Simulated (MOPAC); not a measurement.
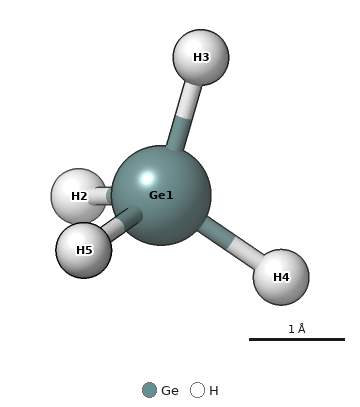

The structure as given in the input (ball-and-stick view, seen at a tilt; atoms are numbered from 1 in the order of the input). Sticks mark near contacts. Bond lengths as drawn: Ge–H 1.55 Å.

Run report: GeH$_{4}$ (charge +1), geometry relaxation (part 1 of 2)

The run: geometry relaxation of GeH$_{4}$, charge +1, multiplicity 2. Method and program: AM1, unrestricted (MOPAC 23.2.5).

The geometry was optimised with AM1.

**Input (geh4.mop)**
```
DOUBLET DISP UHF GNORM=0.05 CHARGE=1 CYCLES=300 AM1 AUX(PRECISION=6) THREADS=1
GeH4

Ge    -0.000485 +1     0.004589 +1    -0.005157 +1
H      1.164380 +1    -0.749454 +1     0.675634 +1
H     -1.243702 +1    -0.031741 +1     0.912464 +1
H     -0.335290 +1    -0.673280 +1    -1.353268 +1
H      0.412696 +1     1.472836 +1    -0.255186 +1
```

Run on 1 thread of Arm Neoverse N1, 16 GiB of memory available, shared host.

Launch command:
```bash
mopac geh4.mop
```

**What the program printed**
```
MOPAC v23.2.5
AM1 CALCULATION RESULTS

 *  AM1        - The AM1 Hamiltonian to be used
 *  DOUBLET    - SPIN STATE DEFINED AS A DOUBLET
 *  UHF        - UNRESTRICTED HARTREE-FOCK CALCULATION
 *
 *
 *
 *                 CHARGE ON SYSTEM = +1
 *
 *
 *
 *  THREADS=1  - MULTI-THREADING NOT USED
 *  CYCLES=    - DO A MAXIMUM OF 300 STEPS
 *  GNORM      - EXIT WHEN GRADIENT NORM DROPS BELOW 0.050
 *  AUX        - OUTPUT AUXILIARY INFORMATION
 *  DISP       - PRINT DISPERSION AND HYDROGEN BOND ENERGIES
DOUBLET DISP UHF GNORM=0.05 CHARGE=1 CYCLES=300 AM1 AUX(PRECISION=6) THREADS=1
 GeH4

   ATOM   CHEMICAL          X               Y               Z
  NUMBER   SYMBOL      (ANGSTROMS)     (ANGSTROMS)     (ANGSTROMS)

     1      Ge         -0.00048500  *   0.00458900  *  -0.00515700  *
     2       H          1.16438000  *  -0.74945400  *   0.67563400  *
     3       H         -1.24370200  *  -0.03174100  *   0.91246400  *
     4       H         -0.33529000  *  -0.67328000  *  -1.35326800  *
     5       H          0.41269600  *   1.47283600  *  -0.25518600  *

          CARTESIAN COORDINATES

    NO.       ATOM           X           Y           Z

     1        Ge         -0.0005      0.0046     -0.0052
     2         H          1.1644     -0.7495      0.6756
     3         H         -1.2437     -0.0317      0.9125
     4         H         -0.3353     -0.6733     -1.3533
     5         H          0.4127      1.4728     -0.2552

           Empirical Formula: H4 Ge  =     5 atoms

      MOLECULAR POINT GROUP   :   Td

 DOUBLET STATE CALCULATION

          UHF CALCULATION, NO. OF ALPHA ELECTRONS =    4
                           NO. OF BETA  ELECTRONS =    3

          Geometry optimization using EF

          DIAGONAL MATRIX USED AS START HESSIAN
```

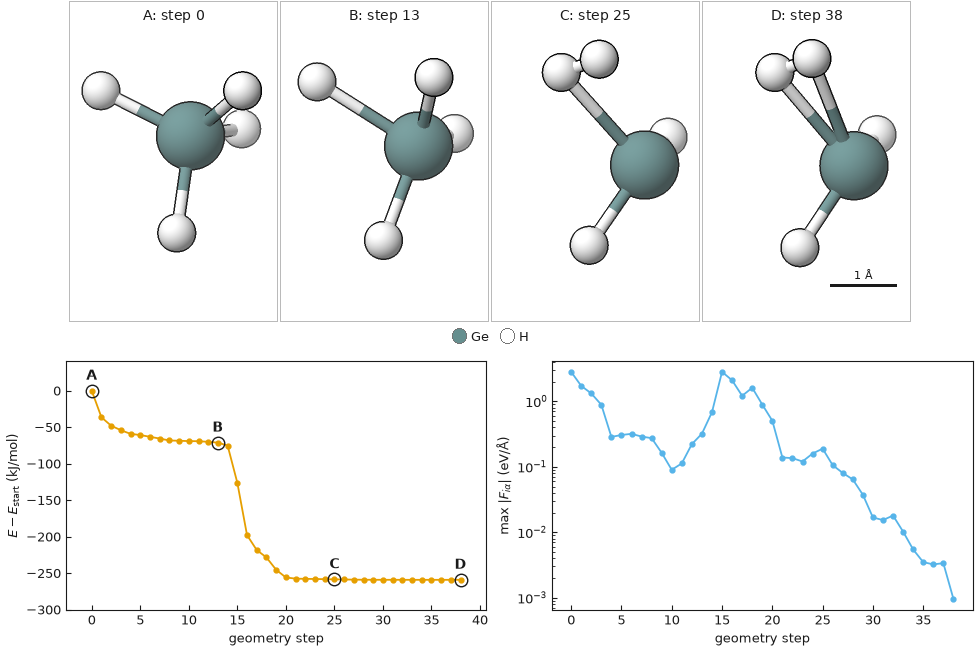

Frames of the relaxation (ball-and-stick view, seen at a tilt) above the curves, on which the letters mark them (steps are counted from 0).

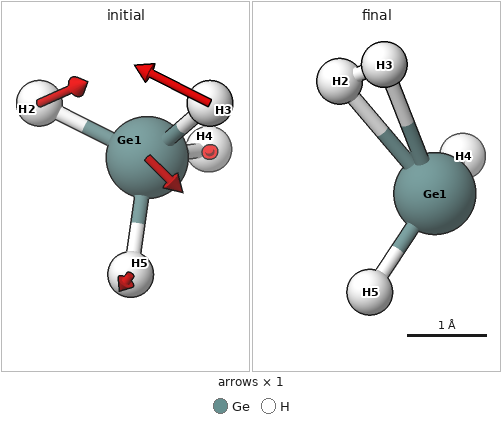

Before (left) and after (right) the relaxation, at one scale (ball-and-stick view, seen at a tilt). The red arrows give the displacements, at true length. Over 38 geometry steps the energy falls by 259.1 kJ/mol. Largest force component: 2.8 eV/Å at the start, 0.00097 eV/Å at the end. The atom that moves furthest after the best rigid fit is H3 (1.11 Å). By element the largest moves are H 1.11 Å, Ge 0.67 Å. Among the contacts that change: H2–H3 2.524 → 0.707 Å, Ge1–H3 1.546 → 2.058 Å, Ge1–H2 1.546 → 2.001 Å. New bonds form: H2–H3 (2.52 → 0.71 Å). Bonds break: Ge1–H2 (1.55 → 2.00 Å), Ge1–H3 (1.55 → 2.06 Å). Among the angles that change: H2–Ge1–H3 109.5° → 20.0°, H4–Ge1–H5 109.5° → 125.3°, H2–Ge1–H5 109.5° → 100.3°. (Atoms are counted from 1 in the order of the input.)

```
 CYCLE:     1 TIME:   0.004 TIME LEFT:  2.00D  GRAD.:   108.193 HEAT:  288.2996
 CYCLE:     2 TIME:   0.004 TIME LEFT:  2.00D  GRAD.:    53.683 HEAT:  279.6050
 CYCLE:     3 TIME:   0.004 TIME LEFT:  2.00D  GRAD.:    38.283 HEAT:  276.8464
 CYCLE:     4 TIME:   0.000 TIME LEFT:  2.00D  GRAD.:    28.284 HEAT:  275.3800
 CYCLE:     5 TIME:   0.004 TIME LEFT:  2.00D  GRAD.:    14.773 HEAT:  274.1793
 CYCLE:     6 TIME:   0.004 TIME LEFT:  2.00D  GRAD.:    12.735 HEAT:  273.7960
 CYCLE:     7 TIME:   0.000 TIME LEFT:  2.00D  GRAD.:    12.432 HEAT:  273.2207
 CYCLE:     8 TIME:   0.004 TIME LEFT:  2.00D  GRAD.:    13.438 HEAT:  272.6418
 CYCLE:     9 TIME:   0.004 TIME LEFT:  2.00D  GRAD.:    10.310 HEAT:  272.0126
 CYCLE:    10 TIME:   0.000 TIME LEFT:  2.00D  GRAD.:     5.739 HEAT:  271.9213
 CYCLE:    11 TIME:   0.004 TIME LEFT:  2.00D  GRAD.:     4.468 HEAT:  271.8110
 CYCLE:    12 TIME:   0.004 TIME LEFT:  2.00D  GRAD.:     4.786 HEAT:  271.7720
 CYCLE:    13 TIME:   0.000 TIME LEFT:  2.00D  GRAD.:    10.949 HEAT:  271.5709
 CYCLE:    14 TIME:   0.004 TIME LEFT:  2.00D  GRAD.:    15.952 HEAT:  271.2936
 CYCLE:    15 TIME:   0.004 TIME LEFT:  2.00D  GRAD.:    30.550 HEAT:  270.3492
 CYCLE:    16 TIME:   0.004 TIME LEFT:  2.00D  GRAD.:   101.786 HEAT:  258.1705
 CYCLE:    17 TIME:   0.000 TIME LEFT:  2.00D  GRAD.:    77.585 HEAT:  241.0169
 CYCLE:    18 TIME:   0.004 TIME LEFT:  2.00D  GRAD.:    59.447 HEAT:  236.1258
 CYCLE:    19 TIME:   0.004 TIME LEFT:  2.00D  GRAD.:    52.336 HEAT:  233.7076
 CYCLE:    20 TIME:   0.004 TIME LEFT:  2.00D  GRAD.:    37.390 HEAT:  229.6638
 CYCLE:    21 TIME:   0.004 TIME LEFT:  2.00D  GRAD.:    22.707 HEAT:  227.1516
 CYCLE:    22 TIME:   0.004 TIME LEFT:  2.00D  GRAD.:     5.907 HEAT:  226.7640
 CYCLE:    23 TIME:   0.004 TIME LEFT:  2.00D  GRAD.:     4.840 HEAT:  226.6943
 CYCLE:    24 TIME:   0.000 TIME LEFT:  2.00D  GRAD.:     5.491 HEAT:  226.6455
 CYCLE:    25 TIME:   0.004 TIME LEFT:  2.00D  GRAD.:     6.165 HEAT:  226.5894
 CYCLE:    26 TIME:   0.000 TIME LEFT:  2.00D  GRAD.:     5.844 HEAT:  226.5290
 CYCLE:    27 TIME:   0.004 TIME LEFT:  2.00D  GRAD.:     4.356 HEAT:  226.4897
 CYCLE:    28 TIME:   0.000 TIME LEFT:  2.00D  GRAD.:     2.638 HEAT:  226.4294
 CYCLE:    29 TIME:   0.004 TIME LEFT:  2.00D  GRAD.:     2.304 HEAT:  226.3990
 CYCLE:    30 TIME:   0.000 TIME LEFT:  2.00D  GRAD.:     1.418 HEAT:  226.3849
 CYCLE:    31 TIME:   0.004 TIME LEFT:  2.00D  GRAD.:     0.790 HEAT:  226.3806
 CYCLE:    32 TIME:   0.000 TIME LEFT:  2.00D  GRAD.:     0.690 HEAT:  226.3793
 CYCLE:    33 TIME:   0.004 TIME LEFT:  2.00D  GRAD.:     0.932 HEAT:  226.3749
 CYCLE:    34 TIME:   0.000 TIME LEFT:  2.00D  GRAD.:     0.448 HEAT:  226.3726
 CYCLE:    35 TIME:   0.004 TIME LEFT:  2.00D  GRAD.:     0.251 HEAT:  226.3717
 CYCLE:    36 TIME:   0.000 TIME LEFT:  2.00D  GRAD.:     0.161 HEAT:  226.3716
 CYCLE:    37 TIME:   0.004 TIME LEFT:  2.00D  GRAD.:     0.155 HEAT:  226.3715
 CYCLE:    38 TIME:   0.000 TIME LEFT:  2.00D  GRAD.:     0.155 HEAT:  226.3715
 CYCLE:    39 TIME:   0.004 TIME LEFT:  2.00D  GRAD.:     0.045 HEAT:  226.3713

     GRADIENT =  0.04530 IS LESS THAN CUTOFF =  0.05000

 -------------------------------------------------------------------------------
 DOUBLET DISP UHF GNORM=0.05 CHARGE=1 CYCLES=300 AM1 AUX(PRECISION=6) THREADS=1
 GeH4

     GEOMETRY OPTIMISED USING EIGENVECTOR FOLLOWING (EF).
     SCF FIELD WAS ACHIEVED

                              AM1 CALCULATION

          FINAL HEAT OF FORMATION =        226.37133 KCAL/MOL =     947.13763 KJ/MOL

          TOTAL ENERGY            =      -2937.82876 KCAL/MOL = ELECTRONIC ENERGY + CORE-CORE REPULSION
          ENERGY OF ATOMS         =       3164.20009 KCAL/MOL
                              SUM =        226.37133 KCAL/MOL
          DISPERSION ENERGY       =          0.00000 KCAL/MOL
                              SUM =        226.37133 KCAL/MOL = FINAL HEAT OF FORMATION

          TOTAL ENERGY            =       -127.39631 EV
          ELECTRONIC ENERGY       =       -274.42415 EV
          CORE-CORE REPULSION     =        147.02784 EV
          COSMO AREA              =         82.83 SQUARE ANGSTROMS
          COSMO VOLUME            =         68.48 CUBIC ANGSTROMS

          GRADIENT NORM           =          0.04530          =       0.02026 PER ATOM
          IONIZATION POTENTIAL    =         15.151100 EV
          ALPHA SOMO LUMO (EV)    =        -15.151 -8.215
          BETA  SOMO LUMO (EV)    =        -17.980 -7.904
          NO. OF ALPHA ELECTRONS  =          4
          NO. OF BETA  ELECTRONS  =          3
          MOLECULAR WEIGHT        =         76.6216         POINT GROUP:  Cs

          MOLECULAR DIMENSIONS (Angstroms)

            Atom       Atom       Distance
            H     5    H     3     2.99378
            H     4    H     2     2.46687
            H     2   Ge     1     0.74724

          SCF CALCULATIONS        =         41

          WALL-CLOCK TIME         =      0.117 SECONDS
          COMPUTATION TIME        =      0.060 SECONDS

   ATOM   CHEMICAL          X               Y               Z
  NUMBER   SYMBOL      (ANGSTROMS)     (ANGSTROMS)     (ANGSTROMS)

     1      Ge         -0.12717988  *   0.14634330  *  -0.19327217  *
     2       H          0.55026575  *  -0.82272455  *   1.42095819  *
     3       H         -0.12882866  *  -0.83082789  *   1.61849471  *
     4       H         -0.12357650  *  -0.92982833  *  -1.30027329  *
     5       H          0.77542210  *   1.39874097  *  -0.16309228  *

                             CARTESIAN COORDINATES

   1   Ge       -0.127179875     0.146343299    -0.193272175
   2    H        0.550265746    -0.822724549     1.420958190
   3    H       -0.128828657    -0.830827891     1.618494713
   4    H       -0.123576501    -0.929828328    -1.300273290
   5    H        0.775422095     1.398740970    -0.163092285

           Empirical Formula: H4 Ge  =     5 atoms

      MOLECULAR POINT GROUP   :   Cs

          ALPHA EIGENVALUES
 -24.34391 -19.51143 -17.98381 -15.15110  -8.21548  -5.00522  -4.64776  -2.94742

           BETA EIGENVALUES
 -23.94214 -19.31109 -17.97955  -7.90369  -7.49553  -4.87198  -4.51391  -2.91244

              NET ATOMIC CHARGES AND DIPOLE CONTRIBUTIONS

  ATOM NO.   TYPE          CHARGE      No. of ELECS.   s-Pop       p-Pop
    1         Ge           0.926108        3.0739     1.08774     1.98615
    2          H           0.051393        0.9486     0.94861
    3          H           0.112159        0.8878     0.88784
    4          H          -0.045139        1.0451     1.04514
    5          H          -0.044522        1.0445     1.04452
 DIPOLE           X         Y         Z       TOTAL
 POINT-CHG.    -0.127    -0.688     1.460     1.619
 HYBRID         0.732    -0.490     0.429     0.980
 SUM            0.605    -1.178     1.889     2.307

          ATOMIC ORBITAL ELECTRON POPULATIONS

     Atom    s        px        py        pz
    1 Ge   1.08774   0.79758   0.70745   0.48112
    2  H   0.94861
    3  H   0.88784
    4  H   1.04514
    5  H   1.04452

                    (SZ)    =    0.500000
                    (S**2)  =    0.754104

          ATOMIC ORBITAL SPIN POPULATIONS

    Atom   Total    s     px     py     pz
         Atomic
    1 Ge  1.0558  0.228  0.642  0.053  0.132
    2  H  0.0243  0.024
    3  H -0.0006 -0.001
    4  H -0.0395 -0.040
    5  H -0.0400 -0.040

 *                    *
 * JOB ENDED NORMALLY *
 *                    *

 TOTAL JOB TIME:             0.12 SECONDS

 == MOPAC DONE ==
```

**Trajectory as extended XYZ (Å, eV, eV/Å), 39 frames, from step=0 to step=38**
```
5
Properties=species:S:1:pos:R:3:forces:R:3 step=0 energy=12.50185
Ge   -0.0005    0.0046   -0.0052   -2.8227   1.8394  -1.7114
H     1.1644   -0.7495    0.6756    1.9175  -1.2475   1.1520
H    -1.2437   -0.0317    0.9125    0.0227  -0.3060   0.5758
H    -0.3353   -0.6733   -1.3533    0.3175  -0.4796  -0.1792
H     0.4127    1.4728   -0.2552    0.5650   0.1937   0.1627
5
Properties=species:S:1:pos:R:3:forces:R:3 step=1 energy=12.12482
Ge   -0.0112    0.0185   -0.0376   -1.7241   0.8331  -0.3455
H     1.2190   -0.8129    0.8006    0.4699  -0.4371   0.5592
H    -1.2334   -0.0622    1.0206    0.6189  -0.2946   0.0531
H    -0.3251   -0.7007   -1.3540    0.2140  -0.3169  -0.2563
H     0.4283    1.4759   -0.2125    0.4212   0.2154  -0.0105
5
Properties=species:S:1:pos:R:3:forces:R:3 step=2 energy=12.00519
Ge   -0.0230    0.0303   -0.0519   -1.3226   0.2228  -0.0167
H     1.2525   -0.8609    0.8888   -0.0442  -0.0604   0.1386
H    -1.1987   -0.0958    1.0823    0.7790  -0.2012  -0.2697
H    -0.3159   -0.7302   -1.3911    0.2609  -0.0540   0.1588
H     0.4511    1.4866   -0.2037    0.3270   0.0928  -0.0109
5
Properties=species:S:1:pos:R:3:forces:R:3 step=3 energy=11.94161
Ge   -0.0357    0.0386   -0.0607   -0.8869   0.2311   0.1924
H     1.2738   -0.8934    0.9357   -0.1970   0.0856  -0.0427
H    -1.1527   -0.1257    1.0904    0.6124  -0.1546  -0.2256
H    -0.3018   -0.7465   -1.3777    0.2223  -0.0893   0.0678
H     0.4773    1.4954   -0.1974    0.2492  -0.0728   0.0082
5
Properties=species:S:1:pos:R:3:forces:R:3 step=4 energy=11.88954
Ge   -0.0553    0.0525   -0.0660   -0.2191   0.1397  -0.1520
H     1.2965   -0.9305    0.9776   -0.2864   0.1826  -0.1689
H    -1.0786   -0.1702    1.0782    0.1590  -0.1404   0.1497
H    -0.2749   -0.7809   -1.3652    0.1964  -0.0158   0.1351
H     0.5208    1.4929   -0.1946    0.1502  -0.1661   0.0361
5
Properties=species:S:1:pos:R:3:forces:R:3 step=5 energy=11.87292
Ge   -0.0635    0.0590   -0.0725   -0.0733   0.1045   0.0147
H     1.2970   -0.9381    0.9903   -0.3063   0.2026  -0.1935
H    -1.0486   -0.1932    1.0876    0.0912  -0.1232   0.1816
H    -0.2578   -0.7947   -1.3439    0.1531  -0.0743  -0.0162
H     0.5427    1.4822   -0.1825    0.1353  -0.1096   0.0133
5
Properties=species:S:1:pos:R:3:forces:R:3 step=6 energy=11.84797
Ge   -0.0769    0.0703   -0.0808    0.0624  -0.1264   0.1394
H     1.2840   -0.9380    0.9971   -0.3192   0.2145  -0.2074
H    -1.0008   -0.2332    1.1130    0.0423  -0.0727   0.1535
H    -0.2220   -0.8257   -1.3241    0.0996  -0.0385  -0.0645
H     0.5851    1.4575   -0.1642    0.1148   0.0231  -0.0209
5
Properties=species:S:1:pos:R:3:forces:R:3 step=7 energy=11.82287
Ge   -0.0872    0.0777   -0.0854    0.1244  -0.2823   0.2403
H     1.2508   -0.9162    0.9769   -0.2898   0.1869  -0.1720
H    -0.9639   -0.2662    1.1409    0.0402  -0.0168   0.0681
H    -0.1818   -0.8519   -1.3080    0.0427  -0.0002  -0.0910
H     0.6291    1.4324   -0.1489    0.0825   0.1123  -0.0453
```
